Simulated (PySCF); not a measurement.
C4H12NPSi2

Input

```
{"job": {"kind": "nmr", "xc": "PBE0", "basis": "pcSseg-1"}, "charge": 0, "multiplicity": 1}
C     -4.093430     1.651627    -0.139721
C     -2.847631     0.959470    -0.374788
C     -1.797707     0.400940    -0.578916
Si    -0.229604    -0.537431    -0.861509
P     -0.395171    -2.723461    -0.325635
C      1.155934     0.163877     0.260359
N      2.389864    -0.544248    -0.002266
Si     3.945196     0.160385     0.161575
H     -4.922573     0.944873    -0.166770
H     -4.071281     2.136231     0.836160
H     -4.247633     2.408961    -0.907992
H      0.147672    -0.450818    -2.278859
H     -1.605456    -2.908786    -0.967054
H     -1.014006    -2.500538     0.893976
H      1.319409     1.218438     0.040516
H      0.875377     0.105543     1.321622
H      2.286904    -1.538302     0.146360
H      4.335912     0.529671     1.533740
H      3.902829     1.384256    -0.642086
H      4.860245    -0.850009    -0.361443
```

Command:

```sh
OMP_NUM_THREADS=1 python probes_run.py task.json out
```

Geometry: GFN2-xTB.

Method: PySCF, PBE0/pcSseg-1, SCF density, gas phase, non-relativistic.

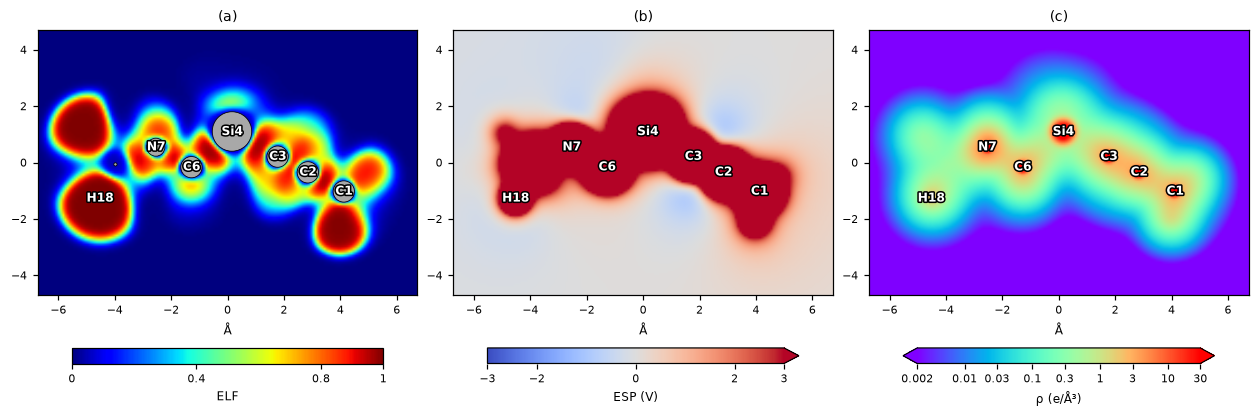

Figure 1. (a) ELF; (b) electrostatic potential; (c) total electron density on the plane of atoms Si4, C6 and N7. Grey discs cover the atomic cores in the ELF map.

Question: Read the bonding off the picture.

Answer: The section cuts through C, Si, N and H sites. C–C (1.21 Å): the density is about 2.7 e/Å³ at the midpoint; the ELF peaks at about 0.85 between the atoms (a short, multiple covalent bond). C–N (1.45 Å): ρ at the midpoint is about 1.9 e/Å³; the ELF peaks at about 0.90 between the atoms, as expected for localised, covalent bonding. C–Si (1.85 Å): ρ is about 0.92 e/Å³ halfway; the ELF peaks at about 0.95 between the atoms, as expected for localised, covalent bonding. C–Si (1.92 Å): ρ at the midpoint is about 0.92 e/Å³; the ELF peaks at about 0.95 between the atoms, as expected for a shared electron pair. In this plane, outside the dense part of the molecule, the potential is most negative (−0.8 V) near C3.

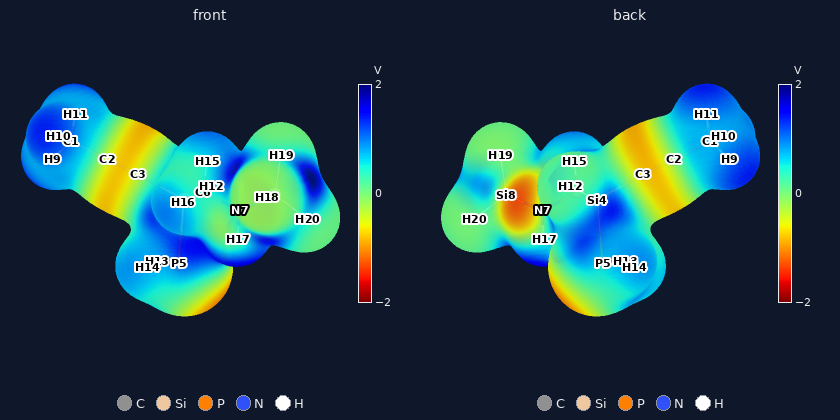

Figure 2. The molecular electrostatic potential painted on the density surface at 0.004 e/bohr³, seen from the front and from behind; red is negative and blue positive.

Question: Which sites attract a positive test charge, and which a negative one?

Answer: A positive charge is drawn to the negative regions and a negative charge to the positive ones. The most negative region (about −1.2 V, or −28 kcal/mol for a unit charge) lies over N7, the most positive (about +1.8 V, or +42 kcal/mol for a unit charge) over Si8 and H17. N7 is a likely acceptor of a hydrogen bond.

The PBE0/pcSseg-1 NMR shielding run behind this (20 atoms in its input) took 54 s on one thread of Arm Neoverse V1, with a peak memory of 0.97 GiB. The host was shared with other jobs.
